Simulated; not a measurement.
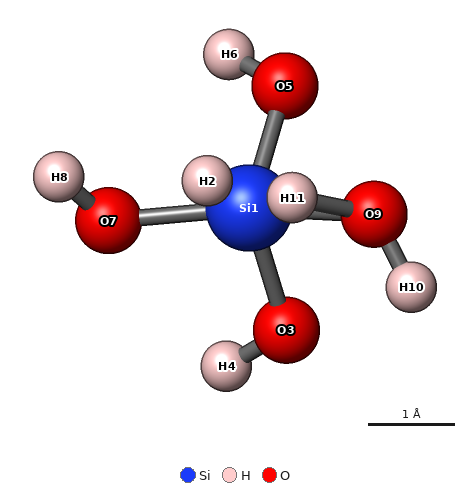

**Figure 1.** The structure as given in the input (ball-and-stick view, seen at a tilt; atoms are numbered from 1 in the order of the input).

Molecular dynamics of SiH₆O₄ (part 1 of 3)

System: SiH₆O₄.
Method: RHF/6-31G*.

It belongs to a series of runs on one base structure; here: dynamics from the highest image of the converged band. Figures and captions count atoms from 1; the log counts them from 0 in places.

## What the program printed
```
Engine: dft, x86_64-unknown-linux-gnu
Functional definition: HF
  exchange = exact_x
  correlation = 0
928 factors; integrals over basis functions are off by at most 4.2e-4 eV
mean field evaluation 1: about -16100.4401 eV, gradient 5.7e1 eV
mean field evaluation 2: about -16100.5192 eV, gradient 5.7e1 eV
mean field evaluation 4: about -16106.1953 eV, gradient 3.0e0 eV
mean field evaluation 8: about -16106.2294 eV, gradient 2.8e-1 eV
mean field -16106.22964731 eV, -591.8930223443 hartree, gradient 2.6e-5 eV, S^2 0.000000; 0 other end points of the search recorded, 0 dependent functions left out
the calculation of the forces begins
reference -16106.22964731 eV, -591.8930223443 hartree; 26, 26 occupied and 65, 65 virtual orbitals, 928 factors
md step     0: t =     0.00 fs  T =   100.0 K  F+E_penalty+E_count = -16106.22964731 eV  E_kin = 0.116334 eV  conserved = -16106.11331332 eV  (35 SCF iters)
these checks for a lower state are left out or cut short: starts, cluster_reference, orbital_swaps, neighbouring_geometries, increment
928 factors; integrals over basis functions are off by at most 4.1e-4 eV
mean field evaluation 16: about -16106.2281 eV, gradient 4.2e-1 eV
mean field -16106.22850755 eV, -591.8929804588 hartree, gradient 1.3e-5 eV, S^2 0.000000; 0 other end points of the search recorded, 0 dependent functions left out
the calculation of the forces begins
reference -16106.22850755 eV, -591.8929804588 hartree; 26, 26 occupied and 65, 65 virtual orbitals, 928 factors
md step     1: t =     0.50 fs  T =    99.1 K  F+E_penalty+E_count = -16106.22850755 eV  E_kin = 0.115241 eV  conserved = -16106.11326614 eV  (33 SCF iters)
[... from here on the SCF iterations and repeated set-up lines of each step are left out, up to the last step ...]
md step     2: t =     1.00 fs  T =    96.8 K  F+E_penalty+E_count = -16106.22572061 eV  E_kin = 0.112567 eV  conserved = -16106.11315376 eV  (33 SCF iters)
md step     3: t =     1.50 fs  T =    94.6 K  F+E_penalty+E_count = -16106.22302302 eV  E_kin = 0.109995 eV  conserved = -16106.11302807 eV  (25 SCF iters)
md step     4: t =     2.00 fs  T =    94.1 K  F+E_penalty+E_count = -16106.22237303 eV  E_kin = 0.109434 eV  conserved = -16106.11293911 eV  (25 SCF iters)
md step     5: t =     2.50 fs  T =    96.5 K  F+E_penalty+E_count = -16106.22517795 eV  E_kin = 0.112271 eV  conserved = -16106.11290711 eV  (33 SCF iters)
md step     6: t =     3.00 fs  T =   102.4 K  F+E_penalty+E_count = -16106.23198580 eV  E_kin = 0.119075 eV  conserved = -16106.11291053 eV  (33 SCF iters)
md step     7: t =     3.50 fs  T =   111.7 K  F+E_penalty+E_count = -16106.24282398 eV  E_kin = 0.129926 eV  conserved = -16106.11289831 eV  (34 SCF iters)
md step     8: t =     4.00 fs  T =   124.8 K  F+E_penalty+E_count = -16106.25799715 eV  E_kin = 0.145177 eV  conserved = -16106.11282017 eV  (33 SCF iters)
md step     9: t =     4.50 fs  T =   142.9 K  F+E_penalty+E_count = -16106.27887997 eV  E_kin = 0.166220 eV  conserved = -16106.11266021 eV  (33 SCF iters)
md step    10: t =     5.00 fs  T =   168.2 K  F+E_penalty+E_count = -16106.30818706 eV  E_kin = 0.195726 eV  conserved = -16106.11246059 eV  (33 SCF iters)
md step    11: t =     5.50 fs  T =   203.8 K  F+E_penalty+E_count = -16106.34936697 eV  E_kin = 0.237042 eV  conserved = -16106.11232528 eV  (33 SCF iters)
md step    12: t =     6.00 fs  T =   251.6 K  F+E_penalty+E_count = -16106.40508752 eV  E_kin = 0.292691 eV  conserved = -16106.11239649 eV  (33 SCF iters)
md step    13: t =     6.50 fs  T =   311.5 K  F+E_penalty+E_count = -16106.47520013 eV  E_kin = 0.362401 eV  conserved = -16106.11279889 eV  (32 SCF iters)
md step    14: t =     7.00 fs  T =   379.5 K  F+E_penalty+E_count = -16106.55506968 eV  E_kin = 0.441533 eV  conserved = -16106.11353674 eV  (32 SCF iters)
md step    15: t =     7.50 fs  T =   448.2 K  F+E_penalty+E_count = -16106.63578921 eV  E_kin = 0.521435 eV  conserved = -16106.11435424 eV  (32 SCF iters)
md step    16: t =     8.00 fs  T =   510.1 K  F+E_penalty+E_count = -16106.70813803 eV  E_kin = 0.593446 eV  conserved = -16106.11469246 eV  (32 SCF iters)
md step    17: t =     8.50 fs  T =   564.2 K  F+E_penalty+E_count = -16106.77038209 eV  E_kin = 0.656319 eV  conserved = -16106.11406264 eV  (32 SCF iters)
md step    18: t =     9.00 fs  T =   620.0 K  F+E_penalty+E_count = -16106.83410750 eV  E_kin = 0.721242 eV  conserved = -16106.11286543 eV  (32 SCF iters)
md step    19: t =     9.50 fs  T =   691.8 K  F+E_penalty+E_count = -16106.91728730 eV  E_kin = 0.804742 eV  conserved = -16106.11254492 eV  (32 SCF iters)
md step    20: t =    10.00 fs  T =   782.4 K  F+E_penalty+E_count = -16107.02422389 eV  E_kin = 0.910210 eV  conserved = -16106.11401399 eV  (32 SCF iters)
md step    21: t =    10.50 fs  T =   874.7 K  F+E_penalty+E_count = -16107.13386931 eV  E_kin = 1.017560 eV  conserved = -16106.11630905 eV  (35 SCF iters)
md step    22: t =    11.00 fs  T =   941.9 K  F+E_penalty+E_count = -16107.21348059 eV  E_kin = 1.095716 eV  conserved = -16106.11776410 eV  (32 SCF iters)
md step    23: t =    11.50 fs  T =   966.6 K  F+E_penalty+E_count = -16107.24222488 eV  E_kin = 1.124495 eV  conserved = -16106.11772974 eV  (32 SCF iters)
md step    24: t =    12.00 fs  T =   949.7 K  F+E_penalty+E_count = -16107.22142366 eV  E_kin = 1.104831 eV  conserved = -16106.11659253 eV  (32 SCF iters)
md step    25: t =    12.50 fs  T =   906.6 K  F+E_penalty+E_count = -16107.16967868 eV  E_kin = 1.054702 eV  conserved = -16106.11497664 eV  (32 SCF iters)
md step    26: t =    13.00 fs  T =   859.7 K  F+E_penalty+E_count = -16107.11347039 eV  E_kin = 1.000122 eV  conserved = -16106.11334796 eV  (32 SCF iters)
md step    27: t =    13.50 fs  T =   831.6 K  F+E_penalty+E_count = -16107.07944685 eV  E_kin = 0.967391 eV  conserved = -16106.11205546 eV  (33 SCF iters)
md step    28: t =    14.00 fs  T =   839.9 K  F+E_penalty+E_count = -16107.08847182 eV  E_kin = 0.977043 eV  conserved = -16106.11142888 eV  (33 SCF iters)
md step    29: t =    14.50 fs  T =   892.7 K  F+E_penalty+E_count = -16107.15028878 eV  E_kin = 1.038543 eV  conserved = -16106.11174593 eV  (33 SCF iters)
md step    30: t =    15.00 fs  T =   985.4 K  F+E_penalty+E_count = -16107.25938832 eV  E_kin = 1.146313 eV  conserved = -16106.11307510 eV  (33 SCF iters)
md step    31: t =    15.50 fs  T =  1099.7 K  F+E_penalty+E_count = -16107.39437382 eV  E_kin = 1.279272 eV  conserved = -16106.11510135 eV  (33 SCF iters)
md step    32: t =    16.00 fs  T =  1208.9 K  F+E_penalty+E_count = -16107.52334777 eV  E_kin = 1.406311 eV  conserved = -16106.11703643 eV  (32 SCF iters)
md step    33: t =    16.50 fs  T =  1288.2 K  F+E_penalty+E_count = -16107.61641287 eV  E_kin = 1.498645 eV  conserved = -16106.11776777 eV  (32 SCF iters)
md step    34: t =    17.00 fs  T =  1328.7 K  F+E_penalty+E_count = -16107.66230543 eV  E_kin = 1.545735 eV  conserved = -16106.11657000 eV  (32 SCF iters)
md step    35: t =    17.50 fs  T =  1344.2 K  F+E_penalty+E_count = -16107.67800688 eV  E_kin = 1.563755 eV  conserved = -16106.11425199 eV  (32 SCF iters)
md step    36: t =    18.00 fs  T =  1360.6 K  F+E_penalty+E_count = -16107.69589417 eV  E_kin = 1.582833 eV  conserved = -16106.11306090 eV  (32 SCF iters)
md step    37: t =    18.50 fs  T =  1390.7 K  F+E_penalty+E_count = -16107.73207850 eV  E_kin = 1.617891 eV  conserved = -16106.11418710 eV  (32 SCF iters)
md step    38: t =    19.00 fs  T =  1421.7 K  F+E_penalty+E_count = -16107.77008411 eV  E_kin = 1.653877 eV  conserved = -16106.11620677 eV  (32 SCF iters)
md step    39: t =    19.50 fs  T =  1429.5 K  F+E_penalty+E_count = -16107.78015018 eV  E_kin = 1.663037 eV  conserved = -16106.11711283 eV  (32 SCF iters)
md step    40: t =    20.00 fs  T =  1402.4 K  F+E_penalty+E_count = -16107.74789303 eV  E_kin = 1.631477 eV  conserved = -16106.11641624 eV  (32 SCF iters)
md step    41: t =    20.50 fs  T =  1347.9 K  F+E_penalty+E_count = -16107.68288194 eV  E_kin = 1.568059 eV  conserved = -16106.11482285 eV  (32 SCF iters)
md step    42: t =    21.00 fs  T =  1286.0 K  F+E_penalty+E_count = -16107.60923971 eV  E_kin = 1.496084 eV  conserved = -16106.11315598 eV  (32 SCF iters)
md step    43: t =    21.50 fs  T =  1238.8 K  F+E_penalty+E_count = -16107.55309250 eV  E_kin = 1.441176 eV  conserved = -16106.11191691 eV  (34 SCF iters)
md step    44: t =    22.00 fs  T =  1223.1 K  F+E_penalty+E_count = -16107.53422230 eV  E_kin = 1.422886 eV  conserved = -16106.11133674 eV  (33 SCF iters)
md step    45: t =    22.50 fs  T =  1246.8 K  F+E_penalty+E_count = -16107.56191329 eV  E_kin = 1.450405 eV  conserved = -16106.11150873 eV  (33 SCF iters)
md step    46: t =    23.00 fs  T =  1307.3 K  F+E_penalty+E_count = -16107.63328328 eV  E_kin = 1.520849 eV  conserved = -16106.11243438 eV  (33 SCF iters)
md step    47: t =    23.50 fs  T =  1392.1 K  F+E_penalty+E_count = -16107.73345681 eV  E_kin = 1.619495 eV  conserved = -16106.11396171 eV  (32 SCF iters)
md step    48: t =    24.00 fs  T =  1481.0 K  F+E_penalty+E_count = -16107.83849988 eV  E_kin = 1.722864 eV  conserved = -16106.11563567 eV  (32 SCF iters)
md step    49: t =    24.50 fs  T =  1552.9 K  F+E_penalty+E_count = -16107.92312851 eV  E_kin = 1.806513 eV  conserved = -16106.11661519 eV  (32 SCF iters)
md step    50: t =    25.00 fs  T =  1596.8 K  F+E_penalty+E_count = -16107.97366583 eV  E_kin = 1.857589 eV  conserved = -16106.11607687 eV  (32 SCF iters)
md step    51: t =    25.50 fs  T =  1620.3 K  F+E_penalty+E_count = -16107.99929224 eV  E_kin = 1.884954 eV  conserved = -16106.11433807 eV  (32 SCF iters)
md step    52: t =    26.00 fs  T =  1644.0 K  F+E_penalty+E_count = -16108.02591739 eV  E_kin = 1.912566 eV  conserved = -16106.11335150 eV  (32 SCF iters)
md step    53: t =    26.50 fs  T =  1679.3 K  F+E_penalty+E_count = -16108.06822948 eV  E_kin = 1.953585 eV  conserved = -16106.11464411 eV  (32 SCF iters)
md step    54: t =    27.00 fs  T =  1712.3 K  F+E_penalty+E_count = -16108.10904299 eV  E_kin = 1.992002 eV  conserved = -16106.11704118 eV  (32 SCF iters)
md step    55: t =    27.50 fs  T =  1716.8 K  F+E_penalty+E_count = -16108.11536625 eV  E_kin = 1.997207 eV  conserved = -16106.11815963 eV  (32 SCF iters)
md step    56: t =    28.00 fs  T =  1680.2 K  F+E_penalty+E_count = -16108.07179069 eV  E_kin = 1.954660 eV  conserved = -16106.11713113 eV  (32 SCF iters)
md step    57: t =    28.50 fs  T =  1615.4 K  F+E_penalty+E_count = -16107.99407527 eV  E_kin = 1.879250 eV  conserved = -16106.11482484 eV  (32 SCF iters)
md step    58: t =    29.00 fs  T =  1551.4 K  F+E_penalty+E_count = -16107.91741350 eV  E_kin = 1.804794 eV  conserved = -16106.11261984 eV  (33 SCF iters)
md step    59: t =    29.50 fs  T =  1516.7 K  F+E_penalty+E_count = -16107.87596676 eV  E_kin = 1.764475 eV  conserved = -16106.11149203 eV  (33 SCF iters)
md step    60: t =    30.00 fs  T =  1526.7 K  F+E_penalty+E_count = -16107.88772246 eV  E_kin = 1.776028 eV  conserved = -16106.11169470 eV  (32 SCF iters)
md step    61: t =    30.50 fs  T =  1579.2 K  F+E_penalty+E_count = -16107.95002121 eV  E_kin = 1.837128 eV  conserved = -16106.11289298 eV  (32 SCF iters)
md step    62: t =    31.00 fs  T =  1658.6 K  F+E_penalty+E_count = -16108.04406756 eV  E_kin = 1.929512 eV  conserved = -16106.11455565 eV  (32 SCF iters)
md step    63: t =    31.50 fs  T =  1742.1 K  F+E_penalty+E_count = -16108.14291030 eV  E_kin = 2.026648 eV  conserved = -16106.11626198 eV  (32 SCF iters)
md step    64: t =    32.00 fs  T =  1805.8 K  F+E_penalty+E_count = -16108.21847845 eV  E_kin = 2.100796 eV  conserved = -16106.11768278 eV  (31 SCF iters)
md step    65: t =    32.50 fs  T =  1830.4 K  F+E_penalty+E_count = -16108.24770466 eV  E_kin = 2.129370 eV  conserved = -16106.11833465 eV  (34 SCF iters)
md step    66: t =    33.00 fs  T =  1807.9 K  F+E_penalty+E_count = -16108.22073274 eV  E_kin = 2.103204 eV  conserved = -16106.11752872 eV  (31 SCF iters)
md step    67: t =    33.50 fs  T =  1750.0 K  F+E_penalty+E_count = -16108.15092768 eV  E_kin = 2.035889 eV  conserved = -16106.11503872 eV  (32 SCF iters)
md step    68: t =    34.00 fs  T =  1688.4 K  F+E_penalty+E_count = -16108.07638793 eV  E_kin = 1.964214 eV  conserved = -16106.11217388 eV  (33 SCF iters)
md step    69: t =    34.50 fs  T =  1657.4 K  F+E_penalty+E_count = -16108.03930919 eV  E_kin = 1.928065 eV  conserved = -16106.11124439 eV  (33 SCF iters)
md step    70: t =    35.00 fs  T =  1667.8 K  F+E_penalty+E_count = -16108.05313842 eV  E_kin = 1.940263 eV  conserved = -16106.11287586 eV  (33 SCF iters)
md step    71: t =    35.50 fs  T =  1700.9 K  F+E_penalty+E_count = -16108.09393550 eV  E_kin = 1.978762 eV  conserved = -16106.11517321 eV  (33 SCF iters)
md step    72: t =    36.00 fs  T =  1728.2 K  F+E_penalty+E_count = -16108.12672178 eV  E_kin = 2.010494 eV  conserved = -16106.11622787 eV  (32 SCF iters)
md step    73: t =    36.50 fs  T =  1734.6 K  F+E_penalty+E_count = -16108.13371025 eV  E_kin = 2.017916 eV  conserved = -16106.11579394 eV  (31 SCF iters)
md step    74: t =    37.00 fs  T =  1723.6 K  F+E_penalty+E_count = -16108.11977681 eV  E_kin = 2.005154 eV  conserved = -16106.11462277 eV  (31 SCF iters)
md step    75: t =    37.50 fs  T =  1709.5 K  F+E_penalty+E_count = -16108.10220668 eV  E_kin = 1.988733 eV  conserved = -16106.11347394 eV  (31 SCF iters)
md step    76: t =    38.00 fs  T =  1707.3 K  F+E_penalty+E_count = -16108.09892767 eV  E_kin = 1.986122 eV  conserved = -16106.11280616 eV  (32 SCF iters)
md step    77: t =    38.50 fs  T =  1726.0 K  F+E_penalty+E_count = -16108.12082149 eV  E_kin = 2.007982 eV  conserved = -16106.11283901 eV  (32 SCF iters)
md step    78: t =    39.00 fs  T =  1765.8 K  F+E_penalty+E_count = -16108.16785723 eV  E_kin = 2.054222 eV  conserved = -16106.11363520 eV  (32 SCF iters)
md step    79: t =    39.50 fs  T =  1816.3 K  F+E_penalty+E_count = -16108.22802547 eV  E_kin = 2.112926 eV  conserved = -16106.11509984 eV  (31 SCF iters)
md step    80: t =    40.00 fs  T =  1858.6 K  F+E_penalty+E_count = -16108.27910552 eV  E_kin = 2.162213 eV  conserved = -16106.11689273 eV  (31 SCF iters)
md step    81: t =    40.50 fs  T =  1870.7 K  F+E_penalty+E_count = -16108.29451278 eV  E_kin = 2.176220 eV  conserved = -16106.11829275 eV  (31 SCF iters)
md step    82: t =    41.00 fs  T =  1836.7 K  F+E_penalty+E_count = -16108.25488682 eV  E_kin = 2.136659 eV  conserved = -16106.11822769 eV  (31 SCF iters)
md step    83: t =    41.50 fs  T =  1760.6 K  F+E_penalty+E_count = -16108.16404724 eV  E_kin = 2.048119 eV  conserved = -16106.11592807 eV  (32 SCF iters)
md step    84: t =    42.00 fs  T =  1673.2 K  F+E_penalty+E_count = -16108.05876983 eV  E_kin = 1.946529 eV  conserved = -16106.11224089 eV  (32 SCF iters)
md step    85: t =    42.50 fs  T =  1620.0 K  F+E_penalty+E_count = -16107.99445045 eV  E_kin = 1.884590 eV  conserved = -16106.10986051 eV  (32 SCF iters)
md step    86: t =    43.00 fs  T =  1629.4 K  F+E_penalty+E_count = -16108.00623465 eV  E_kin = 1.895497 eV  conserved = -16106.11073803 eV  (32 SCF iters)
md step    87: t =    43.50 fs  T =  1691.7 K  F+E_penalty+E_count = -16108.08179344 eV  E_kin = 1.968002 eV  conserved = -16106.11379122 eV  (34 SCF iters)
md step    88: t =    44.00 fs  T =  1770.1 K  F+E_penalty+E_count = -16108.17585162 eV  E_kin = 2.059272 eV  conserved = -16106.11657931 eV  (31 SCF iters)
md step    89: t =    44.50 fs  T =  1828.5 K  F+E_penalty+E_count = -16108.24505729 eV  E_kin = 2.127222 eV  conserved = -16106.11783512 eV  (31 SCF iters)
md step    90: t =    45.00 fs  T =  1848.6 K  F+E_penalty+E_count = -16108.26815686 eV  E_kin = 2.150512 eV  conserved = -16106.11764515 eV  (31 SCF iters)
md step    91: t =    45.50 fs  T =  1830.7 K  F+E_penalty+E_count = -16108.24629192 eV  E_kin = 2.129717 eV  conserved = -16106.11657473 eV  (32 SCF iters)
md step    92: t =    46.00 fs  T =  1787.7 K  F+E_penalty+E_count = -16108.19488922 eV  E_kin = 2.079697 eV  conserved = -16106.11519211 eV  (31 SCF iters)
md step    93: t =    46.50 fs  T =  1737.1 K  F+E_penalty+E_count = -16108.13475115 eV  E_kin = 2.020789 eV  conserved = -16106.11396259 eV  (31 SCF iters)
md step    94: t =    47.00 fs  T =  1694.6 K  F+E_penalty+E_count = -16108.08458299 eV  E_kin = 1.971364 eV  conserved = -16106.11321908 eV  (32 SCF iters)
md step    95: t =    47.50 fs  T =  1669.7 K  F+E_penalty+E_count = -16108.05559881 eV  E_kin = 1.942451 eV  conserved = -16106.11314773 eV  (32 SCF iters)
md step    96: t =    48.00 fs  T =  1663.1 K  F+E_penalty+E_count = -16108.04856787 eV  E_kin = 1.934804 eV  conserved = -16106.11376388 eV  (32 SCF iters)
md step    97: t =    48.50 fs  T =  1666.8 K  F+E_penalty+E_count = -16108.05382582 eV  E_kin = 1.938999 eV  conserved = -16106.11482711 eV  (32 SCF iters)
md step    98: t =    49.00 fs  T =  1667.4 K  F+E_penalty+E_count = -16108.05552501 eV  E_kin = 1.939808 eV  conserved = -16106.11571678 eV  (32 SCF iters)
md step    99: t =    49.50 fs  T =  1655.6 K  F+E_penalty+E_count = -16108.04157387 eV  E_kin = 1.926054 eV  conserved = -16106.11551938 eV  (32 SCF iters)
md step   100: t =    50.00 fs  T =  1636.0 K  F+E_penalty+E_count = -16108.01698992 eV  E_kin = 1.903224 eV  conserved = -16106.11376624 eV  (32 SCF iters)
md step   101: t =    50.50 fs  T =  1631.2 K  F+E_penalty+E_count = -16108.00918364 eV  E_kin = 1.897636 eV  conserved = -16106.11154752 eV  (32 SCF iters)
md step   102: t =    51.00 fs  T =  1667.2 K  F+E_penalty+E_count = -16108.05061263 eV  E_kin = 1.939524 eV  conserved = -16106.11108859 eV  (32 SCF iters)
md step   103: t =    51.50 fs  T =  1748.4 K  F+E_penalty+E_count = -16108.14708929 eV  E_kin = 2.033937 eV  conserved = -16106.11315270 eV  (31 SCF iters)
md step   104: t =    52.00 fs  T =  1849.2 K  F+E_penalty+E_count = -16108.26725630 eV  E_kin = 2.151205 eV  conserved = -16106.11605156 eV  (31 SCF iters)
md step   105: t =    52.50 fs  T =  1932.7 K  F+E_penalty+E_count = -16108.36630378 eV  E_kin = 2.248395 eV  conserved = -16106.11790862 eV  (31 SCF iters)
md step   106: t =    53.00 fs  T =  1973.4 K  F+E_penalty+E_count = -16108.41407952 eV  E_kin = 2.295786 eV  conserved = -16106.11829369 eV  (31 SCF iters)
md step   107: t =    53.50 fs  T =  1964.9 K  F+E_penalty+E_count = -16108.40349741 eV  E_kin = 2.285826 eV  conserved = -16106.11767099 eV  (31 SCF iters)
md step   108: t =    54.00 fs  T =  1915.3 K  F+E_penalty+E_count = -16108.34466322 eV  E_kin = 2.228143 eV  conserved = -16106.11651979 eV  (31 SCF iters)
md step   109: t =    54.50 fs  T =  1841.4 K  F+E_penalty+E_count = -16108.25726379 eV  E_kin = 2.142164 eV  conserved = -16106.11509936 eV  (34 SCF iters)
md step   110: t =    55.00 fs  T =  1763.9 K  F+E_penalty+E_count = -16108.16560395 eV  E_kin = 2.051995 eV  conserved = -16106.11360892 eV  (31 SCF iters)
md step   111: t =    55.50 fs  T =  1703.8 K  F+E_penalty+E_count = -16108.09455137 eV  E_kin = 1.982152 eV  conserved = -16106.11239969 eV  (31 SCF iters)
md step   112: t =    56.00 fs  T =  1677.6 K  F+E_penalty+E_count = -16108.06358191 eV  E_kin = 1.951573 eV  conserved = -16106.11200940 eV  (31 SCF iters)
md step   113: t =    56.50 fs  T =  1689.9 K  F+E_penalty+E_count = -16108.07874643 eV  E_kin = 1.965895 eV  conserved = -16106.11285175 eV  (32 SCF iters)
md step   114: t =    57.00 fs  T =  1730.0 K  F+E_penalty+E_count = -16108.12727018 eV  E_kin = 2.012602 eV  conserved = -16106.11466778 eV  (31 SCF iters)
```

Cost: the run behind this (11 atoms in its input) took 3.7 min on one thread of Intel Xeon 6975P-C (Granite Rapids), with a peak memory of 0.19 GiB. Launch command: `dft run input.yaml --threads 1 --pin off --max-ram 2048MiB --backend cpu --events-out ev --progress --plain --runs-dir out`. The host was shared with other jobs. The program was a development build.
